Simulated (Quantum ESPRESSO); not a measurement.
# Grüneisen parameters and expansion of ZrB2 (P6/mmm), part 4 of 7

Wanted: mode Grüneisen parameters of ZrB2 and a free-energy fit over volumes.

Quantum ESPRESSO 7.5; DFT PBEsol, scalar-relativistic, plane waves, GBRV ultrasoft pseudopotentials.

So far. Step 3 (Relaxation): After the last step pw.x solved the final cell once more on a basis chosen for it, which moves the energy without moving the atoms. Step 4 (Ground state at this cell): On a basis chosen for the relaxed cell the pressure is -0.0083 GPa, small enough for phonons.

### 5. A displaced supercell

System of this step: ZrB2. The structure is monoclinic, space group Cm (No. 8). The conventional cell has a = 6.311 Å, b = 10.931 Å, c = 7.010 Å, α = 90.00°, β = 90.00°, γ = 90.00°. Zr has 12 B at 2.51 to 2.55 Å nearest. Nearest to Zr lie 12 B at 2.53 Å. Zr has 12 B at 2.53 Å nearest. Farther neighbours are not listed.

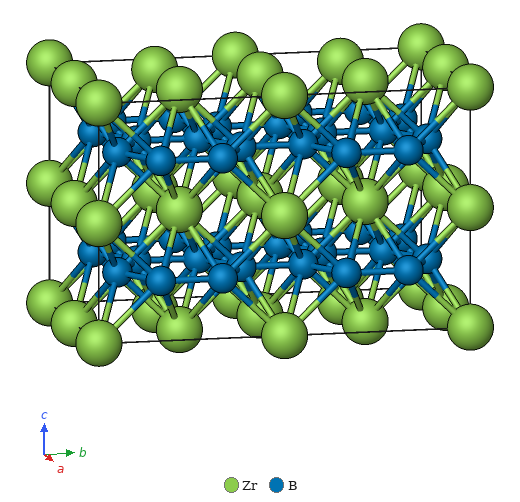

The cell of this step (zirconium green, boron blue). Some periodic images of atoms are drawn too.

File disp-00001.in:

```
&control
   calculation = 'scf'
   prefix = 'x'
   outdir = './tmp'
   pseudo_dir = './pseudo'
   tprnfor = .true.
   disk_io = 'none'
/
&system
   ibrav = 0
   nat = 24
   ntyp = 2
   ecutwfc = 40.0
   ecutrho = 240.0
   occupations = 'smearing'
   smearing = 'mv'
   degauss = 0.02
/
&electrons
   conv_thr = 1.0d-11
   mixing_beta = 0.7
   electron_maxstep = 100
/
ATOMIC_SPECIES
 Zr     91.2240  Zr.upf
 B      10.8100  B.upf
CELL_PARAMETERS angstrom
     6.311188998    0.000000000    0.000000000
    -3.155594498    5.465650000    0.000000000
     0.000000000    0.000000000    7.010042816
ATOMIC_POSITIONS crystal
 Zr     0.002120332   0.000000000   0.002120332
 Zr     0.500000000   0.000000000   0.000000000
 Zr     0.000000000   0.500000000   0.000000000
 Zr     0.500000000   0.500000000   0.000000000
 Zr     0.000000000   0.000000000   0.500000000
 Zr     0.500000000   0.000000000   0.500000000
 Zr     0.000000000   0.500000000   0.500000000
 Zr     0.500000000   0.500000000   0.500000000
 B      0.166666667   0.333333333   0.250000000
 B      0.666666667   0.333333333   0.250000000
 B      0.166666667   0.833333333   0.250000000
 B      0.666666667   0.833333333   0.250000000
 B      0.166666667   0.333333333   0.750000000
 B      0.666666667   0.333333333   0.750000000
 B      0.166666667   0.833333333   0.750000000
 B      0.666666667   0.833333333   0.750000000
 B      0.333333333   0.166666667   0.250000000
 B      0.833333333   0.166666667   0.250000000
 B      0.333333333   0.666666667   0.250000000
 B      0.833333333   0.666666667   0.250000000
 B      0.333333333   0.166666667   0.750000000
 B      0.833333333   0.166666667   0.750000000
 B      0.333333333   0.666666667   0.750000000
 B      0.833333333   0.666666667   0.750000000
K_POINTS automatic
 6 6 5 0 0 0
```

Started as:

```bash
OMP_NUM_THREADS=1 mpirun -n 4 pw.x -nk 4 -in disp-00001.in > disp-00001.out
```

What it wrote:

```text
[banner, memory and clock lines left out]
Program PWSCF v.7.5

     Message from routine setup:
     using ibrav=0 with symmetry is DISCOURAGED, use correct ibrav instead

     G-vector sticks info

     bravais-lattice index     =            0
     lattice parameter (alat)  =      11.9264  a.u.
     unit-cell volume          =    1631.8126 (a.u.)^3
     number of atoms/cell      =           24
     number of atomic types    =            2
     number of electrons       =       144.00
     number of Kohn-Sham states=           86
     kinetic-energy cutoff     =      40.0000  Ry
     charge density cutoff     =     240.0000  Ry
     scf convergence threshold =      1.0E-11
     mixing beta               =       0.7000
     number of iterations used =            8  plain     mixing
     Exchange-correlation= SLA  PW   PSX  PSC
                           (   1   4  10   8   0   0   0)

     celldm(1)=  11.926419  celldm(2)=   0.000000  celldm(3)=   0.000000
     celldm(4)=   0.000000  celldm(5)=   0.000000  celldm(6)=   0.000000

     crystal axes: (cart. coord. in units of alat)
               a(1) = (   1.000000   0.000000   0.000000 )
               a(2) = (  -0.500000   0.866025   0.000000 )
               a(3) = (   0.000000   0.000000   1.110733 )

     reciprocal axes: (cart. coord. in units 2 pi/alat)
               b(1) = (  1.000000  0.577350 -0.000000 )
               b(2) = (  0.000000  1.154701  0.000000 )
               b(3) = (  0.000000 -0.000000  0.900307 )

     PseudoPot. # 1 for Zr read from file:
     ./pseudo/Zr.upf
     Pseudo is Ultrasoft + core correction, Zval = 12.0
     Using radial grid of  887 points,  6 beta functions with:
                l(1) =   0
                l(2) =   0
                l(3) =   1
                l(4) =   1
                l(5) =   2
                l(6) =   2
     Q(r) pseudized with  6 coefficients,  rinner =    1.200   1.200   1.200
                                                       1.200   1.200

     PseudoPot. # 2 for B  read from file:
     ./pseudo/B.upf
     Pseudo is Ultrasoft + core correction, Zval =  3.0
     Using radial grid of  781 points,  4 beta functions with:
                l(1) =   0
                l(2) =   0
                l(3) =   1
                l(4) =   1
     Q(r) pseudized with  8 coefficients,  rinner =    1.100   1.100   1.100

     atomic species   valence    mass     pseudopotential
     Zr               12.00    91.22400     Zr( 1.00)
     B                 3.00    10.81000     B ( 1.00)

      2 Sym. Ops. (no inversion) found

   Cartesian axes

     site n.     atom                  positions (alat units)
         1        Zr     tau(   1) = (   0.0021203   0.0000000   0.0023551  )
         2        Zr     tau(   2) = (   0.5000000   0.0000000   0.0000000  )
         3        Zr     tau(   3) = (  -0.2500000   0.4330127   0.0000000  )
         4        Zr     tau(   4) = (   0.2500000   0.4330127   0.0000000  )
         5        Zr     tau(   5) = (   0.0000000   0.0000000   0.5553663  )
         6        Zr     tau(   6) = (   0.5000000   0.0000000   0.5553663  )
         7        Zr     tau(   7) = (  -0.2500000   0.4330127   0.5553663  )
         8        Zr     tau(   8) = (   0.2500000   0.4330127   0.5553663  )
         9        B      tau(   9) = (   0.0000000   0.2886751   0.2776831  )
        10        B      tau(  10) = (   0.5000000   0.2886751   0.2776831  )
        11        B      tau(  11) = (  -0.2500000   0.7216878   0.2776831  )
        12        B      tau(  12) = (   0.2500000   0.7216878   0.2776831  )
        13        B      tau(  13) = (   0.0000000   0.2886751   0.8330494  )
        14        B      tau(  14) = (   0.5000000   0.2886751   0.8330494  )
        15        B      tau(  15) = (  -0.2500000   0.7216878   0.8330494  )
        16        B      tau(  16) = (   0.2500000   0.7216878   0.8330494  )
        17        B      tau(  17) = (   0.2500000   0.1443376   0.2776831  )
        18        B      tau(  18) = (   0.7500000   0.1443376   0.2776831  )
        19        B      tau(  19) = (  -0.0000000   0.5773503   0.2776831  )
        20        B      tau(  20) = (   0.5000000   0.5773503   0.2776831  )
        21        B      tau(  21) = (   0.2500000   0.1443376   0.8330494  )
        22        B      tau(  22) = (   0.7500000   0.1443376   0.8330494  )
        23        B      tau(  23) = (  -0.0000000   0.5773503   0.8330494  )
        24        B      tau(  24) = (   0.5000000   0.5773503   0.8330494  )

     number of k points=    55  Marzari-Vanderbilt smearing, width (Ry)=  0.0200
                       cart. coord. in units 2pi/alat
        k(    1) = (   0.0000000   0.0000000   0.0000000), wk =   0.0111111
        k(    2) = (   0.0000000   0.0000000   0.1800614), wk =   0.0222222
        k(    3) = (   0.0000000   0.0000000   0.3601227), wk =   0.0222222
        k(    4) = (   0.0000000   0.1924501   0.0000000), wk =   0.0222222
        k(    5) = (   0.0000000   0.1924501   0.1800614), wk =   0.0444444
        k(    6) = (   0.0000000   0.1924501   0.3601227), wk =   0.0444444
        k(    7) = (   0.0000000   0.3849002   0.0000000), wk =   0.0222222
        k(    8) = (   0.0000000   0.3849002   0.1800614), wk =   0.0444444
        k(    9) = (   0.0000000   0.3849002   0.3601227), wk =   0.0444444
        k(   10) = (   0.0000000  -0.5773503   0.0000000), wk =   0.0111111
        k(   11) = (   0.0000000  -0.5773503   0.1800614), wk =   0.0222222
        k(   12) = (   0.0000000  -0.5773503   0.3601227), wk =   0.0222222
        k(   13) = (   0.1666667   0.2886751   0.0000000), wk =   0.0444444
        k(   14) = (   0.1666667   0.2886751   0.1800614), wk =   0.0444444
        k(   15) = (   0.1666667   0.2886751   0.3601227), wk =   0.0444444
        k(   16) = (   0.1666667   0.4811252   0.0000000), wk =   0.0444444
[...]
k(   48) = (   0.3333333  -0.3849002   0.1800614), wk =   0.0444444
        k(   49) = (   0.1666667  -0.4811252  -0.3601227), wk =   0.0444444
        k(   50) = (  -0.3333333   0.3849002   0.3601227), wk =   0.0444444
        k(   51) = (   0.5000000   0.0962250   0.3601227), wk =   0.0444444
        k(   52) = (  -0.5000000  -0.0962250   0.3601227), wk =   0.0444444
        k(   53) = (   0.3333333  -0.3849002   0.3601227), wk =   0.0444444
        k(   54) = (   0.3333333  -0.5773503  -0.1800614), wk =   0.0222222
        k(   55) = (   0.3333333  -0.5773503  -0.3601227), wk =   0.0222222

     Dense  grid:   102455 G-vectors     FFT dimensions: (  60,  60,  72)

[...]
18.4158  18.4164  18.5173  18.5180  19.3621  19.3783

          k = 0.0000-0.5774 0.3601 (  6970 PWs)   bands (ev):

[...]
18.2009  18.2063  18.4188  18.4372  19.3253  19.3358

          k = 0.1667 0.2887 0.0000 (  6978 PWs)   bands (ev):

[...]
18.8685  18.8763  19.1585  19.2576  19.4147  19.5919

          k = 0.1667 0.2887 0.1801 (  6969 PWs)   bands (ev):

[...]
18.7544  18.9285  18.9624  19.2785  19.2851  19.4157

          k = 0.1667 0.2887 0.3601 (  6978 PWs)   bands (ev):

[...]
18.3805  18.9013  18.9330  19.6925  19.7208  19.7811

          k = 0.1667 0.4811 0.0000 (  6981 PWs)   bands (ev):

[...]
18.5622  18.7987  18.8112  18.9397  19.3219  19.4356

          k = 0.1667 0.4811 0.1801 (  6978 PWs)   bands (ev):

[...]
k = 0.1667 0.4811 0.3601 (  6974 PWs)   bands (ev):

[...]
k = 0.3333 0.5774 0.0000 (  7002 PWs)   bands (ev):

[...]
k = 0.3333 0.5774 0.1801 (  6987 PWs)   bands (ev):

[...]
k = 0.3333 0.5774 0.3601 (  6963 PWs)   bands (ev):

[...]
k =-0.1667 0.0962 0.0000 (  6949 PWs)   bands (ev):

[...]
k =-0.1667 0.0962 0.1801 (  6952 PWs)   bands (ev):

[...]
k = 0.1667 0.0962 0.1801 (  6952 PWs)   bands (ev):

[...]
k =-0.1667 0.0962 0.3601 (  6963 PWs)   bands (ev):

[...]
k = 0.1667 0.0962 0.3601 (  6963 PWs)   bands (ev):

[...]
k =-0.3333 0.1925 0.0000 (  6973 PWs)   bands (ev):

[...]
k =-0.3333 0.1925 0.1801 (  6967 PWs)   bands (ev):

[...]
k = 0.3333 0.1925 0.1801 (  6967 PWs)   bands (ev):

[...]
k =-0.3333 0.1925 0.3601 (  6957 PWs)   bands (ev):

[...]
k = 0.3333 0.1925 0.3601 (  6957 PWs)   bands (ev):

[...]
k = 0.5000-0.2887 0.0000 (  7000 PWs)   bands (ev):

[...]
k = 0.5000-0.2887 0.1801 (  6970 PWs)   bands (ev):

[...]
k = 0.5000-0.2887 0.3601 (  6970 PWs)   bands (ev):

[...]
k = 0.3333-0.0000 0.0000 (  6978 PWs)   bands (ev):

[...]
k = 0.1667-0.2887-0.1801 (  6969 PWs)   bands (ev):

[...]
k = 0.3333-0.0000 0.1801 (  6969 PWs)   bands (ev):

[...]
k =-0.3333 0.0000 0.1801 (  6969 PWs)   bands (ev):

[...]
k = 0.1667-0.2887-0.3601 (  6978 PWs)   bands (ev):

[...]
k = 0.3333-0.0000 0.3601 (  6978 PWs)   bands (ev):

[...]
k =-0.3333 0.0000 0.3601 (  6978 PWs)   bands (ev):

[...]
k =-0.3333 0.3849 0.0000 (  6981 PWs)   bands (ev):

[...]
k = 0.5000 0.0962 0.0000 (  6981 PWs)   bands (ev):

[...]
k = 0.1667-0.4811-0.1801 (  6978 PWs)   bands (ev):

[...]
k =-0.3333 0.3849 0.1801 (  6978 PWs)   bands (ev):

[...]
k = 0.5000 0.0962 0.1801 (  6978 PWs)   bands (ev):

[...]
k =-0.5000-0.0962 0.1801 (  6978 PWs)   bands (ev):

[...]
k = 0.3333-0.3849 0.1801 (  6978 PWs)   bands (ev):

[...]
18.5493  18.7167  19.0859  19.1624  19.2913  19.3286

          k = 0.1667-0.4811-0.3601 (  6974 PWs)   bands (ev):

[...]
18.8748  19.1871  19.2419  19.2500  19.3841  19.8572

          k =-0.3333 0.3849 0.3601 (  6974 PWs)   bands (ev):

[...]
18.8748  19.1873  19.2396  19.2523  19.3840  19.8567

          k = 0.5000 0.0962 0.3601 (  6974 PWs)   bands (ev):

[...]
18.8752  19.1872  19.2419  19.2487  19.3846  19.8573

          k =-0.5000-0.0962 0.3601 (  6974 PWs)   bands (ev):

[...]
18.8746  19.1870  19.2400  19.2522  19.3839  19.8571

          k = 0.3333-0.3849 0.3601 (  6974 PWs)   bands (ev):

[...]
18.8750  19.1872  19.2418  19.2490  19.3845  19.8574

          k = 0.3333-0.5774-0.1801 (  6987 PWs)   bands (ev):

[...]
18.9449  18.9475  18.9521  19.3410  19.6005  19.6017

          k = 0.3333-0.5774-0.3601 (  6963 PWs)   bands (ev):

[...]
-10.6354 -10.6339 -10.6130 -10.5960 -10.5936 -10.5920 -10.5869 -10.5850
   -10.5821 -10.5155 -10.2132 -10.2130 -10.2130 -10.2009 -10.2007 -10.2007
     5.1907   5.1921   5.1936   5.4752   5.4761   5.4773   7.6201   7.6201
     7.9396   7.9397   9.7185  10.3524  10.6866  10.6879  10.6931  10.7146
    10.7191  10.7199  11.1621  11.1634  11.1646  11.4588  11.4599  11.4608
    12.5716  12.5735  12.5754  12.7846  12.7868  12.7893  13.4220  13.4222
    13.4737  13.4737  14.5908  14.6000  14.6085  15.2820  15.2891  15.2965
    16.0170  16.0194  16.0211  16.9931  16.9943  16.9960  18.9998  19.0001
    19.5838  19.7471  19.7514  19.7559  19.9151  20.0559

     the Fermi energy is    16.1401 ev

!    total energy              =    -896.67865301 Ry
     estimated scf accuracy    <          7.2E-12 Ry
     smearing contrib. (-TS)   =      -0.00139707 Ry
     internal energy E=F+TS    =    -896.67725594 Ry

     The total energy is F=E-TS. E is the sum of the following terms:
     one-electron contribution =     -26.17281428 Ry
     hartree contribution      =      97.08407378 Ry
     xc contribution           =    -190.44247150 Ry
     ewald contribution        =    -777.14604393 Ry

     convergence has been achieved in  16 iterations

     negative rho (up, down):  4.801E-01 0.000E+00

     Forces acting on atoms (cartesian axes, Ry/au):

     atom    1 type  1   force =    -0.01140206    0.00000000   -0.01124790
     atom    2 type  1   force =     0.00219479   -0.00000000    0.00037762
     atom    3 type  1   force =     0.00078606   -0.00081297    0.00037781
     atom    4 type  1   force =     0.00078606    0.00081297    0.00037781
     atom    5 type  1   force =    -0.00002626    0.00000000    0.00025702
     atom    6 type  1   force =     0.00061013   -0.00000000    0.00040093
     atom    7 type  1   force =    -0.00003139   -0.00037032    0.00040057
     atom    8 type  1   force =    -0.00003139    0.00037032    0.00040057
     atom    9 type  2   force =     0.00012420    0.00058646    0.00072604
     atom   10 type  2   force =     0.00035123    0.00000124    0.00002685
     atom   11 type  2   force =     0.00120824   -0.00062642    0.00110095
     atom   12 type  2   force =     0.00016306    0.00002196    0.00038502
     atom   13 type  2   force =     0.00012780   -0.00056303    0.00070117
     atom   14 type  2   force =     0.00034151    0.00000111    0.00001653
     atom   15 type  2   force =     0.00014654   -0.00001118    0.00039195
     atom   16 type  2   force =     0.00109445    0.00055784    0.00097929
     atom   17 type  2   force =     0.00120824    0.00062642    0.00110095
     atom   18 type  2   force =     0.00016306   -0.00002196    0.00038502
     atom   19 type  2   force =     0.00035123   -0.00000124    0.00002685
     atom   20 type  2   force =     0.00012420   -0.00058646    0.00072604
     atom   21 type  2   force =     0.00014654    0.00001118    0.00039195
     atom   22 type  2   force =     0.00109445   -0.00055784    0.00097929
     atom   23 type  2   force =     0.00034151   -0.00000111    0.00001653
     atom   24 type  2   force =     0.00012780    0.00056303    0.00070117

     Total force =     0.016769     Total SCF correction =     0.000008
     Message from routine punch:
     Nothing written, as per user request (disk_io='none')
```

Wall time 7.6 min (4 MPI ranks of Arm Neoverse V1, shared host).

Force by atom:

```tsv
atom	x (eV/Å)	y (eV/Å)	z (eV/Å)	size
Zr1	-0.293	0.000	-0.289	0.412
Zr2	0.056	0.000	0.010	0.057
Zr3	0.020	-0.021	0.010	0.031
Zr4	0.020	0.021	0.010	0.031
Zr5	-0.001	0.000	0.007	0.007
Zr6	0.016	0.000	0.010	0.019
Zr7	-0.001	-0.010	0.010	0.014
Zr8	-0.001	0.010	0.010	0.014
B9	0.003	0.015	0.019	0.024
B10	0.009	0.000	0.001	0.009
B11	0.031	-0.016	0.028	0.045
B12	0.004	0.001	0.010	0.011
B13	0.003	-0.014	0.018	0.023
B14	0.009	0.000	0.000	0.009
B15	0.004	0.000	0.010	0.011
B16	0.028	0.014	0.025	0.040
B17	0.031	0.016	0.028	0.045
B18	0.004	-0.001	0.010	0.011
B19	0.009	0.000	0.001	0.009
B20	0.003	-0.015	0.019	0.024
B21	0.004	0.000	0.010	0.011
B22	0.028	-0.014	0.025	0.040
B23	0.009	0.000	0.000	0.009
B24	0.003	0.014	0.018	0.023
```

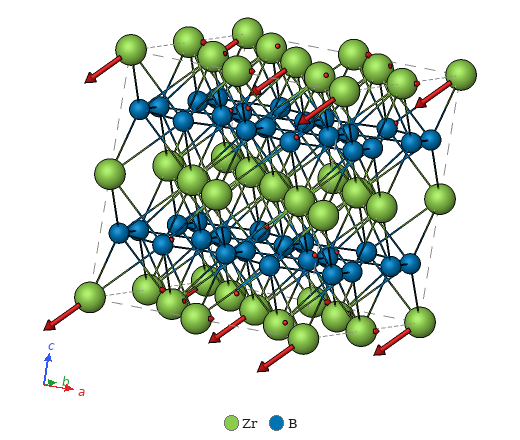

Force as arrows, the longest 0.412 eV/Å. Some periodic images of atoms are drawn too.

### 6. A displaced supercell

One atom (for the harmonic constants) or a pair of atoms (for the cubic ones) is moved by a few hundredths of an ångström; the forces on all atoms give a column of force constants. The threshold is tight because the forces are small.

disp-00002.in, as its differences from disp-00001.in of step 5:

```diff
@@ -31,3 +31,3 @@
 ATOMIC_POSITIONS crystal
- Zr     0.002120332   0.000000000   0.002120332
+ Zr     0.000000000   0.000000000   0.000000000
  Zr     0.500000000   0.000000000   0.000000000
@@ -39,3 +39,3 @@
  Zr     0.500000000   0.500000000   0.500000000
- B      0.166666667   0.333333333   0.250000000
+ B      0.168786998   0.333333333   0.252120332
  B      0.666666667   0.333333333   0.250000000
```

Started as:

```bash
OMP_NUM_THREADS=1 mpirun -n 4 pw.x -nk 4 -in disp-00002.in > disp-00002.out
```

What it wrote:

```text
[banner, memory and clock lines left out]
Program PWSCF v.7.5

     G-vector sticks info

     bravais-lattice index     =            0
     lattice parameter (alat)  =      11.9264  a.u.
     unit-cell volume          =    1631.8126 (a.u.)^3
     number of atoms/cell      =           24
     number of atomic types    =            2
     number of electrons       =       144.00
     number of Kohn-Sham states=           86
[...]
atom    2 type  1   force =     0.00034370   -0.00000179    0.00002343
     atom    3 type  1   force =     0.00095440   -0.00047656    0.00110308
[...]
atom   23 type  2   force =    -0.00005994   -0.00000025   -0.00010492
     atom   24 type  2   force =     0.00014137   -0.00000010    0.00024887

     Total force =     0.012194     Total SCF correction =     0.000004
     Message from routine punch:
     Nothing written, as per user request (disk_io='none')
[key lines of the parts left out:]
!    total energy              =    -896.67874251 Ry
the Fermi energy is    16.1401 ev
convergence has been achieved in  17 iterations
```

Run time: 13 min. Hardware: 4 MPI ranks.

(Part 4 of 7 ends here.)

[Logs are printed without paths, hosts, clocks, repeated set-up lines and the standing remarks that a program may print on its own settings, such as how far it seeks lower states.]

[Hosts, paths, dates, database ids (printed as entryN), source tags and the programs' standing remarks are cut or masked in the printed files.]

[A step with changed settings may run another functional than the one named; its input shows which.]

[Of the runs on displaced cells, only some may be shown.]
